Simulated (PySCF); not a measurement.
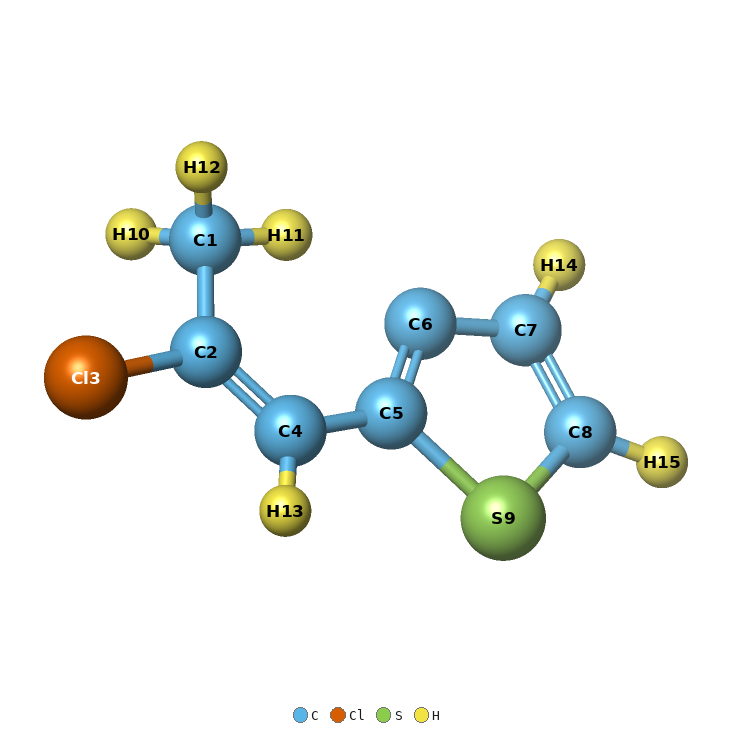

The species is neutral and a spin doublet. Computed geometry: GFN2-xTB optimisation. No frequency run is at hand to confirm it as a minimum. Properties computed with UKS B3LYP, pcH-1 on C Cl H S, non-relativistic (PySCF 2.14.0).

Give the isotropic hyperfine couplings (Fermi-contact term alone) of C1, C2, Cl3, C4, C5, C6, C7, C8, S9, H10, H11, H12, H13, H14, H15.

```csv
atom,isotope,a_iso (MHz)
C1,13C,58.3
C2,13C,−5.4
Cl3,35Cl,3.6
C4,13C,8.5
C5,13C,37.9
C6,13C,435.9
C7,13C,43.9
C8,13C,71.2
S9,33S,4.6
H10,1H,−3.6
H11,1H,−11.9
H12,1H,−3.3
H13,1H,−3.8
H14,1H,20.5
H15,1H,9.5
```

Timing: the PySCF run behind this (15 atoms in its input) took 2.5 min of wall time on one thread of Arm Neoverse V1, with a peak memory of 1.1 GiB. The host was shared, so the time is rough.
